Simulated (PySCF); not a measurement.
## BSiPH6O: geometry relaxation

- system: BSiPH6O, SMILES BP[SiH2]O
- method: PBE0-D3(BJ)/def2-SVP geometry optimisation, gas phase (PySCF 2.14.0)

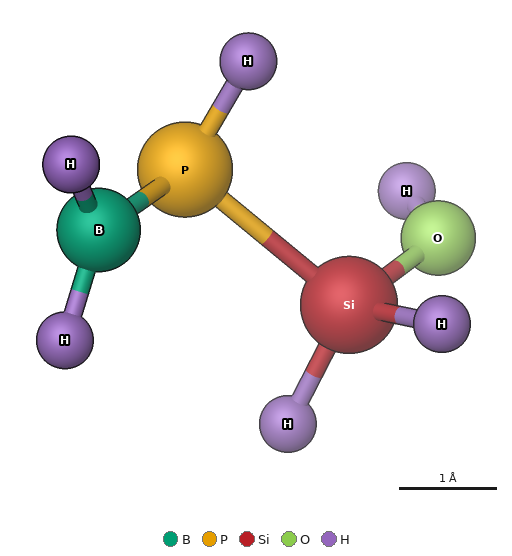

Figure 1. The starting structure (ball-and-stick view, seen at a tilt).

## The input
```
{"job": {"xc": "PBE0", "basis": "def2-SVP", "d3": "d3bj", "grid": 1, "shake": 0.01, "kind": "geom"}, "charge": 0, "multiplicity": 1}
B      2.057790    -0.185120    -0.601560
P      0.510680    -0.977130    -0.022010
Si    -1.110870     0.573580     0.023260
O     -2.348090    -0.042530     0.786440
H      3.053520    -0.334790    -0.069150
H      1.991270     0.431830    -1.620190
H      0.754410    -1.195000     1.322240
H     -1.369090     0.895560    -1.372700
H     -0.816870     1.760060     0.864670
H     -2.672310    -0.947380     0.667950
```

The first line tells a small driver script what to run in PySCF; the rest is the geometry in Å.

Hardware: 1 CPU thread, shared host.

Run as:
```bash
OMP_NUM_THREADS=1 python <driver script> task.json out
```

## The program's output
```
step   0  E = -733.89643273  max force = 0.053420
step   1  E = -733.90592300  max force = 0.014582
step   2  E = -733.90664646  max force = 0.004025
step   3  E = -733.90693872  max force = 0.002675
step   4  E = -733.90710241  max force = 0.002744
step   5  E = -733.90722748  max force = 0.002674
step   6  E = -733.90731465  max force = 0.001616
step   7  E = -733.90739475  max force = 0.001200
step   8  E = -733.90742835  max force = 0.000737
step   9  E = -733.90743583  max force = 0.000354
optimisation converged
```

## Trajectory as extended XYZ (Å, eV, eV/Å), 10 frames, from step=0 to step=9
```
10
Properties=species:S:1:pos:R:3:forces:R:3 step=0 energy=-19970.33913
B     2.0578   -0.1851   -0.6016   -1.3762   0.3928  -0.9356
P     0.5107   -0.9771   -0.0220   -0.2036  -0.1010  -0.4892
Si   -1.1109    0.5736    0.0233    2.2016   0.8668  -0.5149
O    -2.3481   -0.0425    0.7864   -2.7469  -1.7950   1.4581
H     3.0535   -0.3348   -0.0692    1.6164  -0.3217   0.8708
H     1.9913    0.4318   -1.6202    0.0642   0.2312  -0.3288
H     0.7544   -1.1950    1.3222    0.0410  -0.2268   0.9154
H    -1.3691    0.8956   -1.3727   -0.0314   0.2802  -0.7207
H    -0.8169    1.7601    0.8647    0.2505   0.2009  -0.2021
H    -2.6723   -0.9474    0.6680    0.1846   0.4727  -0.0530
10
Properties=species:S:1:pos:R:3:forces:R:3 step=1 energy=-19970.59737
B     2.0334   -0.1419   -0.6284    0.2835  -0.0019   0.1539
P     0.5324   -0.9855    0.0458   -0.0452  -0.0423   0.2332
Si   -1.1112    0.5492    0.0843   -0.2198  -0.1766   0.1050
O    -2.4406   -0.1395    0.8503    0.5776   0.7499  -0.1048
H     3.1119   -0.3071   -0.0911   -0.1969   0.0021  -0.1426
H     1.9479    0.4848   -1.6530   -0.0314   0.0402  -0.0620
H     0.7961   -1.2080    1.4327   -0.0241   0.0293  -0.1750
H    -1.3576    0.9176   -1.3456   -0.0036  -0.0646   0.0335
H    -0.7478    1.7764    0.8398   -0.1041  -0.0482   0.1067
H    -2.7113   -0.9598    0.4463   -0.2361  -0.4877  -0.1478
10
Properties=species:S:1:pos:R:3:forces:R:3 step=2 energy=-19970.61706
B     2.0393   -0.1429   -0.6250    0.0510  -0.0064  -0.0171
P     0.5417   -0.9853    0.0681    0.0096   0.0308   0.0554
Si   -1.1024    0.5464    0.0857   -0.1593  -0.0892   0.0913
O    -2.4458   -0.1183    0.8281    0.1904   0.0588  -0.2070
H     3.1264   -0.3169   -0.1279   -0.0504  -0.0129  -0.0188
H     1.9295    0.4854   -1.6500   -0.0254   0.0135   0.0009
H     0.8072   -1.2045    1.4469    0.0121   0.0012  -0.0162
H    -1.3296    0.9041   -1.3474    0.0285  -0.0255  -0.0132
H    -0.7761    1.7695    0.8630   -0.0233  -0.0152   0.0513
H    -2.7370   -0.9514    0.4398   -0.0332   0.0449   0.0734
10
Properties=species:S:1:pos:R:3:forces:R:3 step=3 energy=-19970.62501
B     2.0364   -0.1444   -0.6307   -0.0818  -0.0068  -0.0635
P     0.5536   -0.9829    0.0989    0.0150   0.0498  -0.0153
Si   -1.0944    0.5412    0.0929   -0.0501  -0.0041   0.0377
O    -2.4575   -0.1030    0.7973   -0.0431  -0.1376  -0.1002
H     3.1313   -0.3269   -0.1665    0.0518  -0.0107   0.0268
H     1.8961    0.4872   -1.6516   -0.0078  -0.0095   0.0235
H     0.8324   -1.1961    1.4730    0.0366  -0.0080   0.0343
H    -1.2795    0.8896   -1.3480    0.0346   0.0071  -0.0178
H    -0.7980    1.7592    0.8912    0.0181  -0.0046   0.0033
H    -2.7671   -0.9377    0.4247    0.0269   0.1243   0.0713
10
Properties=species:S:1:pos:R:3:forces:R:3 step=4 energy=-19970.62947
B     2.0282   -0.1484   -0.6402   -0.0999  -0.0077  -0.0532
P     0.5657   -0.9768    0.1364    0.0163   0.0321  -0.0078
Si   -1.0902    0.5366    0.1071    0.0436   0.0322  -0.0177
O    -2.4764   -0.0968    0.7631   -0.1411  -0.1378  -0.0008
H     3.1366   -0.3292   -0.2093    0.0580  -0.0072   0.0321
H     1.8534    0.4758   -1.6600    0.0069  -0.0101   0.0110
H     0.8694   -1.1800    1.5067    0.0331  -0.0048   0.0262
H    -1.2212    0.8844   -1.3403    0.0199   0.0217  -0.0046
H    -0.8153    1.7481    0.9231    0.0212  -0.0009  -0.0099
H    -2.7972   -0.9276    0.3946    0.0420   0.0826   0.0248
10
Properties=species:S:1:pos:R:3:forces:R:3 step=5 energy=-19970.63287
B     2.0160   -0.1545   -0.6549   -0.0468  -0.0243  -0.0182
P     0.5797   -0.9639    0.1820   -0.0088   0.0117   0.0099
Si   -1.0891    0.5342    0.1278    0.0960   0.0311  -0.0516
O    -2.4996   -0.1006    0.7235   -0.1375  -0.0510   0.0642
H     3.1367   -0.3313   -0.2506    0.0280   0.0090   0.0105
H     1.8097    0.4468   -1.6818    0.0147  -0.0051   0.0042
H     0.9173   -1.1490    1.5478    0.0175   0.0070   0.0019
H    -1.1602    0.8924   -1.3217   -0.0025   0.0231   0.0079
H    -0.8377    1.7365    0.9647    0.0069  -0.0027  -0.0026
H    -2.8196   -0.9245    0.3444    0.0325   0.0012  -0.0262
10
Properties=species:S:1:pos:R:3:forces:R:3 step=6 energy=-19970.63524
B     2.0080   -0.1650   -0.6654    0.0094  -0.0118   0.0054
P     0.5884   -0.9500    0.2176   -0.0145  -0.0086   0.0233
Si   -1.0910    0.5355    0.1447    0.0831   0.0193  -0.0523
O    -2.5173   -0.1115    0.6913   -0.0695   0.0249   0.0746
H     3.1377   -0.3294   -0.2763   -0.0114   0.0046  -0.0021
H     1.7830    0.4096   -1.7028    0.0105   0.0002  -0.0084
H     0.9510   -1.1134    1.5802   -0.0021   0.0136  -0.0117
H    -1.1229    0.9125   -1.3014   -0.0137   0.0149   0.0106
H    -0.8608    1.7274    1.0021   -0.0060  -0.0072   0.0091
H    -2.8229   -0.9296    0.2913    0.0143  -0.0500  -0.0485
10
Properties=species:S:1:pos:R:3:forces:R:3 step=7 energy=-19970.63742
B     2.0029   -0.1771   -0.6743    0.0539  -0.0134   0.0177
P     0.5943   -0.9316    0.2488   -0.0199  -0.0139   0.0194
Si   -1.0952    0.5407    0.1596    0.0265  -0.0006  -0.0309
O    -2.5307   -0.1301    0.6600    0.0056   0.0617   0.0485
H     3.1361   -0.3325   -0.2885   -0.0293   0.0062  -0.0151
H     1.7714    0.3626   -1.7286    0.0010   0.0059  -0.0054
H     0.9745   -1.0662    1.6098   -0.0131   0.0165  -0.0163
H    -1.1010    0.9455   -1.2792   -0.0123   0.0047   0.0063
H    -0.8907    1.7179    1.0431   -0.0108  -0.0098   0.0163
H    -2.8084   -0.9433    0.2305   -0.0016  -0.0574  -0.0405
10
Properties=species:S:1:pos:R:3:forces:R:3 step=8 energy=-19970.63834
B     2.0049   -0.1862   -0.6764    0.0379   0.0047   0.0096
P     0.5947   -0.9211    0.2607   -0.0013  -0.0114   0.0059
Si   -1.0990    0.5452    0.1645   -0.0124  -0.0033  -0.0071
O    -2.5350   -0.1430    0.6450    0.0320   0.0374   0.0064
H     3.1385   -0.3352   -0.2906   -0.0230  -0.0049  -0.0058
H     1.7742    0.3361   -1.7395   -0.0046   0.0040  -0.0053
H     0.9765   -1.0358    1.6225   -0.0111   0.0086  -0.0061
H    -1.0996    0.9692   -1.2685   -0.0045  -0.0001   0.0022
H    -0.9097    1.7111    1.0661   -0.0050  -0.0073   0.0124
H    -2.7925   -0.9542    0.1973   -0.0080  -0.0275  -0.0122
10
Properties=species:S:1:pos:R:3:forces:R:3 step=9 energy=-19970.63854
B     2.0078   -0.1874   -0.6762    0.0122  -0.0031   0.0020
P     0.5946   -0.9170    0.2614    0.0003  -0.0007  -0.0047
Si   -1.1007    0.5471    0.1642   -0.0170  -0.0031   0.0043
O    -2.5348   -0.1482    0.6408    0.0182   0.0057  -0.0138
H     3.1390   -0.3406   -0.2875   -0.0030  -0.0002  -0.0016
H     1.7806    0.3307   -1.7426   -0.0029   0.0026   0.0029
H     0.9725   -1.0245    1.6245   -0.0035   0.0020  -0.0004
H    -1.1027    0.9783   -1.2665   -0.0004   0.0011   0.0007
H    -0.9169    1.7074    1.0741    0.0004  -0.0031   0.0054
H    -2.7862   -0.9597    0.1890   -0.0042  -0.0013   0.0051
```

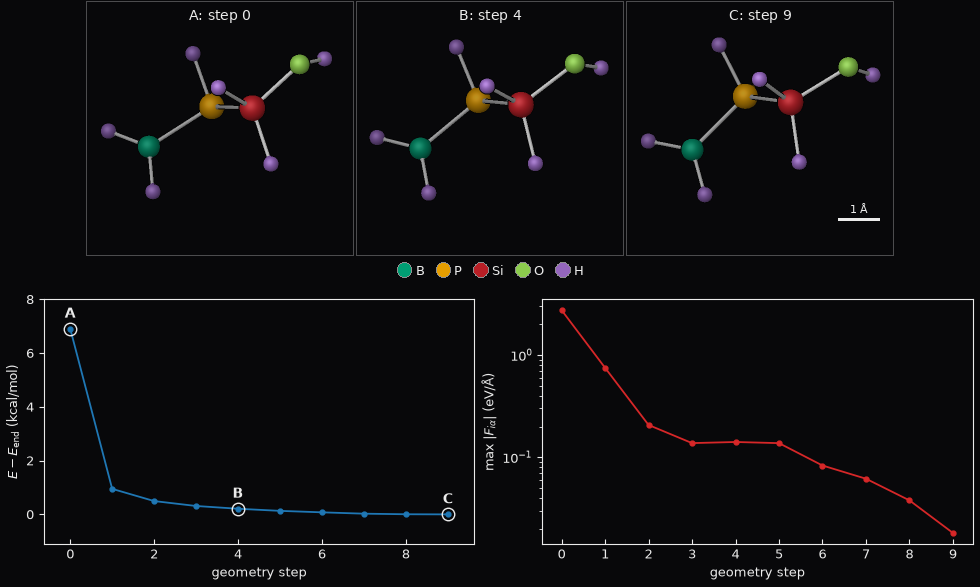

Figure 2. Frames of the relaxation (ball-and-stick view, seen at an oblique angle) above the curves, on which the letters mark them (steps are counted from 0).

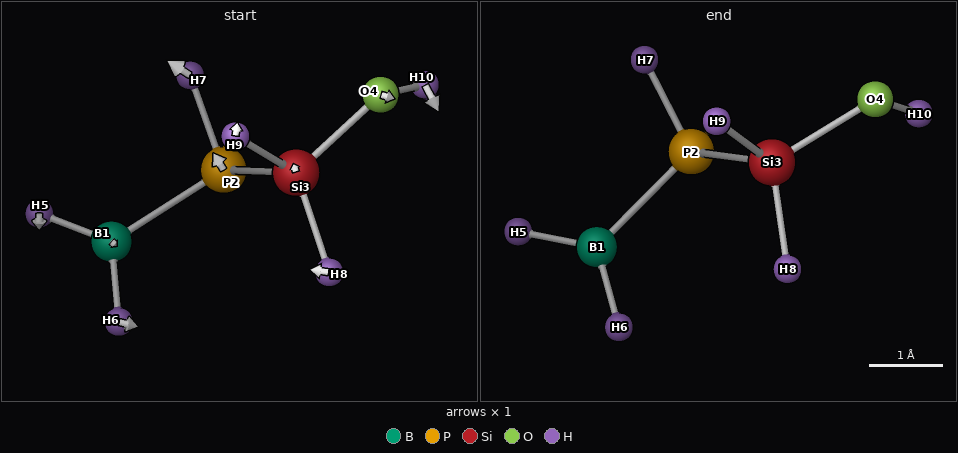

Figure 3. Before (left) and after (right) the relaxation, at one scale (ball-and-stick view, seen at an oblique angle). The white arrows give the displacements, at true length. The atom that moves furthest after the best rigid fit is H10 (0.45 Å). Largest moves by element: H 0.45 Å, P 0.31 Å, O 0.22 Å, Si 0.15 Å, B 0.12 Å. Among the contacts that change: Si3–O4 1.579 → 1.663 Å, B1–H5 1.139 → 1.206 Å, Si3–H8 1.456 → 1.494 Å, P2–H7 1.383 → 1.419 Å. Among the angles that change: Si3–O4–H10 124.6° → 116.3°, B1–P2–H7 103.1° → 108.3°, Si3–P2–H7 102.5° → 107.0°. The energy falls by 6.90 kcal/mol in 9 geometry steps. Largest force component: 2.7 eV/Å at the start, 0.018 eV/Å at the end. (Atoms are counted from 1 in the order of the input.)

## Summary

- outcome: converged
- total energy: −733.907436 hartree
- dipole moment: 0.74 D
- point group: C1
- wall time: 30 s
- peak memory: 0.39 GiB

Hardware used: one thread of Arm Neoverse V1. The machine was shared with other jobs.
